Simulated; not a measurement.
# Kohn anomalies in Ir-Os-Ir stack of (100) layers

Aim: see how the phonons of Ir-Os-Ir stack of (100) layers along the first symmetry line respond to the electronic smearing. The first relaxation steps of the session are not shown, so no cell shown is the starting entry, unless a step says so.

Program: an electronic-structure code. Level of theory: DFT PBEsol, scalar-relativistic, plane waves, PAW. Results are calculated unless marked as measured.

### Step 1. The cell after earlier relaxation steps

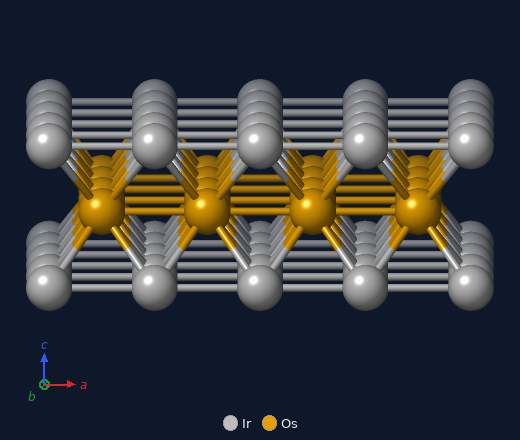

The starting structure, seen nearly edge on (iridium light grey, osmium orange). 4×4×1 cells are drawn. Some periodic images of atoms are drawn too.

The cell holds 3 atoms: 2 Ir and 1 Os. Cell: a = 2.679 Å, b = 2.679 Å, c = 31.464 Å, α = 90.0°, β = 90.0°, γ = 90.0°. Vacuum lies along c.

### Step 2. Tight relaxation

Phonons are second derivatives about the minimum, so the remaining forces must be small: the thresholds are tightened. Earlier relaxation steps are not shown.

Contents of input.yaml:

```yaml
crystal:
  lattice:
    - [2.6789793747, 0.0, 0.0]
    - [0.0, 2.6789793747, 0.0]
    - [0.0, 0.0, 31.4635181842]
  atoms:
    - { symbol: Ir, position: [0.0, 0.0, 0.1781904347] }
    - { symbol: Os, position: [0.5, 0.5, 0.2356977359] }
    - { symbol: Ir, position: [0.0, 0.0, 0.2932050371] }
  periodic: [true, true, false]
kpoints:
  mp_grid: { grid: [12, 12, 1] }
hamiltonian:
  xc: pbesol
scf:
  occupations: { method: methfessel_paxton, width: 0.2 }
output:
  forces: true
  stress: true
  eigenvalues: true
  write_density: true
  write_potential: true
  elf: true
  volumetric_format: npy
relax:
  adjacent_minimum: "off"
  f_tol: 0.001
  max_steps: 60
  cell: { stress_2d_tol: 0.002 }
```

On the command line:

```console
$ dft run input.yaml --threads 4 --pin off --max-ram 8192MiB --backend cpu --events-out ev --progress --plain --runs-dir out
```

Numbers of over 12 decimals in the logs are rounded to 6 here.

The program printed:

```text
[the first part of the log is left out]
  E_paw        = -27058.313016  (= ΣΔE_a)
  E_vpaw       = -682.458395  (= ΣTr[D̂ρ^β])
  E_aug_tail   = 0.000061  (compensation charges beyond the density's cutoff)
  E_ewald      = 89460.013283
  E_core_change = 0.778503  (= ΣΔE_core)
  E_smearing   = 0.005441  (= −TS)
  E_closure    = -0.000000  (closes the sum)
  Σ components = -34846.311119   (vs F -34846.311119, Δ=0.00e0)
--- Forces (eV/Å), atoms counted from 1 ---
  atom   1  Ir     0.00000000     0.00000000     0.00003522
  atom   2  Os    -0.00000000    -0.00000000     0.00000000
  atom   3  Ir     0.00000000     0.00000000    -0.00003522
  max |Σ_I F_I| component: 1.60e-25 eV/Å
--- 2D stress c σ (N/m, compression-positive) ---
       -0.000831      -0.000000      -0.000000
       -0.000000      -0.000831      -0.000000
        0.000000       0.000000       0.000000
  P = ½ c Tr σ = -0.0008 N/m
--- Band table (eV; the first three rows and the last of 28) ---
  k-point 0: bands = ["-97.4726", "-97.4719", "-92.1361", "-54.4057", "-54.3616", "-54.1118", "-54.1118", "-54.1018", "-54.1018", "-51.4954", "-51.2704", "-51.2704", "-15.4916", "-12.8301", "-12.5903", "-12.4005", "-10.6497", "-9.0580", "-8.2425", "-8.2425", "-7.7963", "-6.4196", "-6.2678", "-6.2678", "-5.6189", "-5.4555", "-4.6911", "-3.5099", "-3.5099", "-3.4879"]
  k-point 1: bands = ["-97.4708", "-97.4702", "-92.1335", "-54.3998", "-54.3613", "-54.1443", "-54.1375", "-54.1084", "-54.0991", "-51.4911", "-51.3124", "-51.2674", "-15.2864", "-12.6647", "-12.4336", "-12.2391", "-10.5552", "-8.9577", "-8.5110", "-8.2110", "-7.5371", "-6.9476", "-6.5481", "-6.2605", "-5.5456", "-4.9757", "-4.8316", "-4.8118", "-3.6332", "-3.3686"]
  k-point 2: bands = ["-97.4658", "-97.4653", "-92.1266", "-54.3848", "-54.3608", "-54.2325", "-54.2323", "-54.0992", "-54.0914", "-51.4800", "-51.4254", "-51.2593", "-14.7269", "-12.3371", "-12.1639", "-11.6601", "-10.1292", "-8.8056", "-8.7218", "-8.1441", "-7.5694", "-7.3732", "-7.1009", "-6.1519", "-5.7507", "-5.6292", "-5.4938", "-3.8873", "-3.8801", "-3.2171"]
  k-point 27: bands = ["-97.4192", "-97.4190", "-92.0598", "-54.5558", "-54.5558", "-54.5313", "-54.5313", "-54.2658", "-54.2557", "-51.8197", "-51.8197", "-51.4240", "-12.9699", "-12.2324", "-11.9419", "-11.9419", "-10.8464", "-9.2238", "-9.2238", "-6.3059", "-5.1050", "-5.1050", "-4.4933", "-4.0842", "-2.8816", "-2.8752", "-2.3706", "-1.1818", "-1.1818", "3.7658"]
--- Relaxed structure (3 steps of the walk, 2 accepted, 1 SCFs on fresh bases) ---
  F+E_penalty+E_count = -34846.31111861 eV   max|allowed force component| = 3.522e-5 eV/Å   (the final SCF, on the basis selected at the relaxed cell)
  cell:  # Å, volume = 225.8578 Å³
    - [2.679254, 0.0, 0.0]
    - [0.0, 2.679254, 0.0]
    - [0.0, 0.0, 31.4635181842]
  atoms:
    - { symbol: Ir, position: [0, 0.0, 0.178210] }
    - { symbol: Os, position: [0.5, 0.5, 0.235698] }
    - { symbol: Ir, position: [0.0, 0.0, 0.293185] }
```

Elapsed: 14 s, on 4 threads of Arm Neoverse V2, shared host; peak memory 0.62 GiB; 52 s of CPU time.

Little changed from the start: no atom moved by 0.005 Å and no cell edge by 0.1 %.

Numbers from this step:

```yaml
metallic_on_mesh: yes
gap_on_the_k_mesh: 0 eV
```

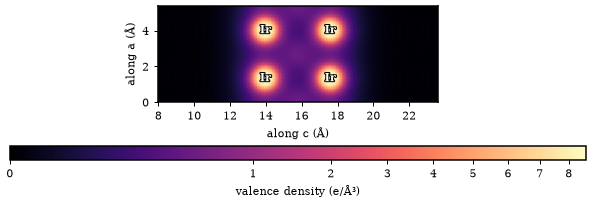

Valence density in the ca plane at fractional y = 0.000, with atoms of Ir within 0.2 Å of it. It is the smooth field of the valence electrons, not physical close to the nuclei. The map starts off the cell's origin, so that atoms lie inside it. The colour scale is stretched toward low values. The far vacuum is left out of the map.

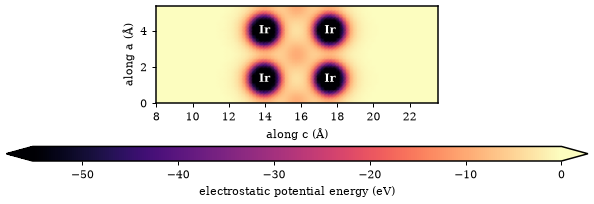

Electrostatic potential energy in the ca plane at fractional y = 0.000, with atoms of Ir within 0.2 Å of it. With pseudopotentials it is smooth inside the atoms' cores, unlike the true potential. The map starts off the cell's origin, so that atoms lie inside it. The far vacuum is left out of the map.

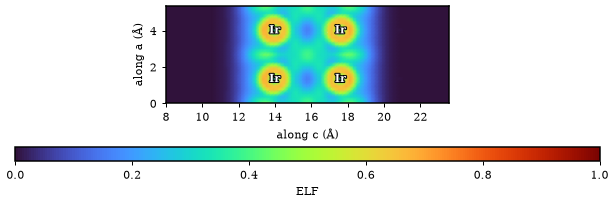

ELF in the ca plane at fractional y = 0.000, with atoms of Ir within 0.2 Å of it. It is the smooth field of the valence electrons, not physical close to the nuclei. The map starts off the cell's origin, so that atoms lie inside it. The far vacuum is left out of the map.

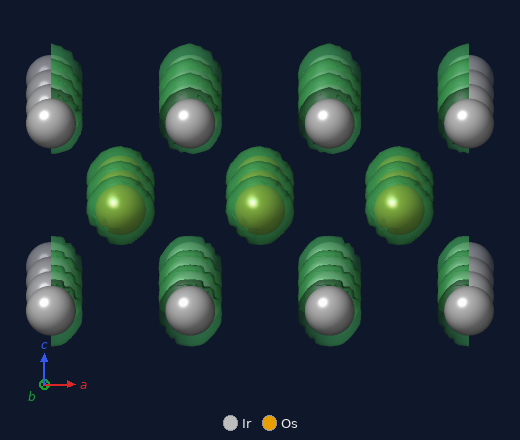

Surface of ELF = 0.63. 3×3×1 cells are drawn.

### Step 3. Wavevectors along a line: Fermi–Dirac smearing of 0.1 eV

The smearing blurs the Fermi surface that screens the phonons; a Fermi–Dirac width is an electronic temperature.

Contents of input.yaml:

```yaml
crystal:
  lattice:
    - [2.6792540195, 0.0, 0.0]
    - [0.0, 2.6792540195, 0.0]
    - [0.0, 0.0, 31.4635181842]
  atoms:
    - { symbol: Ir, position: [0.0, 0.0, 0.1782104002] }
    - { symbol: Os, position: [0.5, 0.5, 0.2356977359] }
    - { symbol: Ir, position: [0.0, 0.0, 0.2931850716] }
  periodic: [true, true, false]
kpoints:
  mp_grid: { grid: [16, 16, 1] }
hamiltonian:
  xc: pbesol
scf:
  occupations: { method: fermi_dirac, width: 0.1 }
output:
  eigenvalues: true
phonons:
  method: dfpt
  qpoints:
    - [0, 0, 0]
    - [0.0, 0.0625, 0.0]
    - [0.0, 0.1875, 0.0]
    - [0.0, 0.3125, 0.0]
    - [0.0, 0.4375, 0.0]
```

The program printed:

```text
Warning: crystal.symmetry: narrowed to the stabiliser of the run's FFT grids — unitary ops 16 → 8. A phonons.method: dfpt run fills in the rows of the dynamical matrix that it does not solve by its symmetry operations, which is exact only for operations that map its FFT grids onto themselves: filled in by any other, the frequencies could depend on the order in which like atoms are typed, or, by more than the grids' own error, on where the crystal sits among the grids' points. Excluded: 8 operations. The run can therefore solve more perturbations, solve them on more k-points, or both, and cost more. [rest of the remark cut]
[...]
Crystal: 3 atoms, lattice volume = 225.858 Å³
Basis set: ecut = 420 eV, 4453 PW (Γ), exchange–correlation on 36×36×432 points (8 copies of the dense FFT grid, shifted against one another)
Bands: 30, of which v1, the nominal top of the filled ones, is band 25 counted from 1 (24 counted from 0)
Symmetry: 16 space group operations
k-points: 45 of 256 (irreducible under 8 space group operations)
[...]
SCF iter   1: F=—  HF=-34846.353505 eV  |F-HF|=—  |Δ(HF+E_count)|=         —  Δρ=4.80e-3  dr2=3.27e-2  ethr=1.77e-3  ⟨swp⟩=13.5  Hψ=10390  notcnv=0
[...]
SCF iter  11: F=-34846.353456 eV  HF=-34846.353456 eV  |F-HF|=2.76e-10  |Δ(HF+E_count)|=  3.27e-10  Δρ=5.05e-8  dr2=5.27e-12  ethr=1.00e-12  ⟨swp⟩=14.0  Hψ=12412  notcnv=0
SCF 1 converged in 11 iterations: F = -34846.353456 eV  dr2 = 5.27e-12
[...]
NSCF: frozen V_eff on 45 k-points
WARN: eigensolver did not converge (k=28): 1 band(s) unlocked after 2 eigensolves, warm-restarted (20 sweeps on the last) at ethr=2.06e-12 eV (storage-precision floor; scheduled 1.00e-12 eV) (lowest unlocked band 29, counted from 0; max residual 3.36e-4 eV among the unlocked bands, 3.36e-4 eV over every band; other slots of this pass that fall short are told together in one closing line; warning suppressed until the next SCF loop or pass starts)
WARN: eigensolver did not converge in 5 slots of this pass, the one above among them; of largest residual over every band (k=44): 1 band(s) unlocked (lowest unlocked band 29, counted from 0; max residual 5.89e-3 eV among the unlocked bands, 5.89e-3 eV over every band); of lowest unlocked band (k=28): band 29
[...]
DFPT response loops at q = (0, 0, 0) (fractional): preconditioner auto → none (partly filled bands, converged f_vac=0.755); β = 0.50; Broyden in place of MSR1
[...]
SCF converged after 11 iterations
Free energy (F): -34846.353456 eV
[...]
Internal energy: -34846.249520 eV  (E = F + TS)
E sigma→0 (E₀):  -34846.301488 eV
Entropy (-TS):   -0.103936 eV (-34.645 meV/atom)
Fermi energy:    -5.283256 eV
[...]
--- Band table (eV; the first three rows and the last of 45) ---
  k-point 0: bands = [... 21 lower, -6.4375, -6.2942, -6.2942, -5.6467, -5.4886, -4.7279, -3.5390, -3.5390, ... 1 higher]
  k-point 1: bands = [... 21 lower, -6.7915, -6.4633, -6.2933, -5.5941, -5.0795, -4.8994, -4.5233, -3.5996, ... 1 higher]
  k-point 2: bands = [... 21 lower, -7.3164, -6.8338, -6.2496, -5.5801, -5.3927, -5.2679, -4.3932, -3.7898, ... 1 higher]
  k-point 44: bands = [... 21 lower, -5.1337, -4.5101, -4.1240, -2.9172, -2.9108, -2.3868, -1.2121, -1.2121, ... 1 higher]
--- Phonons (Γ-DFPT): 6 representative perturbations + reference (Σ response iterations 37) ---
  ASR residual: 1.492e-3 → 0.000e0 eV/Å²; symmetrization residual: 3.474e-5 eV/Å²
  The last average, over the group as it would stand without the narrowing to the FFT grids, took up to 1.272e-5 eV/Å² of the zone centre's force constants
  ASR residual per site (eV/Å²): 1.38e-3 1.49e-3 1.36e-3
  Γ frequencies (cm⁻¹): 0.00 0.00 0.00 110.67 110.67 157.29 168.12 168.12 205.79
  non-analytic LO–TO correction: not included (Born effective charges unavailable; polar crystals: no LO–TO splitting at Γ)
--- Phonons (arbitrary-q DFPT): 5 explicit q-points ---
  q = [0, 0, 0] (of the zone-centre solve; hermiticity 3.51e-6, symmetrization 1.50e-12, taken by the last average 6.42e-7): -0.00 0.00 0.00 110.67 110.67 157.29 168.12 168.12 205.79
  q = [0, 0.0625, 0] (9 solved perturbations on 144 of 256 k-point pairs; hermiticity 2.07e-6, symmetrization 3.16e-9, taken by the last average 6.61e-7): 6.52 17.97 40.21 110.69 115.78 155.11 165.33 172.85 203.29
[...]
sum rule: each row above includes the acoustic sum rule's correction from the zone centre's row sums; it moved no ω² by more than (1.46 cm⁻¹)²
```

Elapsed: 17 min, on 4 threads; peak memory 2.1 GiB; 66 min of CPU time.

Each wavevector solved by linear response. The frequency by |q| along the line; 7 of 9 lines:

| \|q\| along the line (Å⁻¹) | mode 1 (cm⁻¹) | mode 2 (cm⁻¹) | mode 3 (cm⁻¹) | mode 4 (cm⁻¹) | mode 5 (cm⁻¹) | mode 6 (cm⁻¹) | mode 7 (cm⁻¹) |
| --- | --- | --- | --- | --- | --- | --- | --- |
| 0.000 | 0 | 0 | 0 | 111 | 111 | 157 | 168 |
| 0.147 | 6.52 | 18.0 | 40.2 | 111 | 116 | 155 | 165 |
| 0.440 | 39.7 | 55.3 | 105 | 111 | 138 | 153 | 160 |
| 0.733 | 73.8 | 89.3 | 113 | 116 | 150 | 153 | 160 |
| 1.026 | 99.7 | 101 | 113 | 115 | 133 | 164 | 172 |

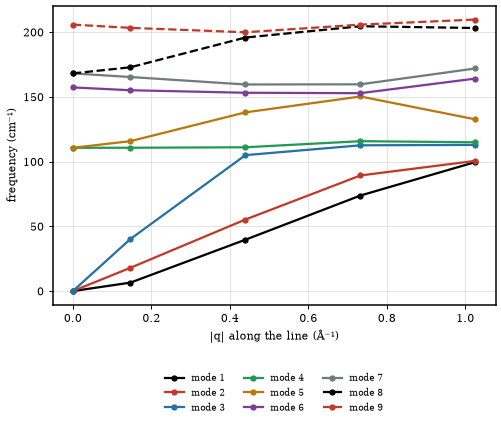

Frequency against |q| along the line.

### Step 4. Results

- phonon run of the rows without a label of their own: PBEsol, k 16×16×1
- lowest branch at the last solved point, Fermi–Dirac 0.1 eV: 99.7 cm⁻¹ at |q| = 1.03 Å⁻¹

Spin–orbit coupling, left out here, matters for Ir and Os. The structure was built by hand as an ordered model, and its stability against other phases was not tested.

[Logs are printed without paths, hosts, clocks, repeated set-up lines and the standing remarks that a program may print on its own settings, such as how far it seeks lower states.]

[Hosts, paths, dates, database ids (printed as entryN), source tags and the programs' standing remarks are cut or masked in the printed files.]
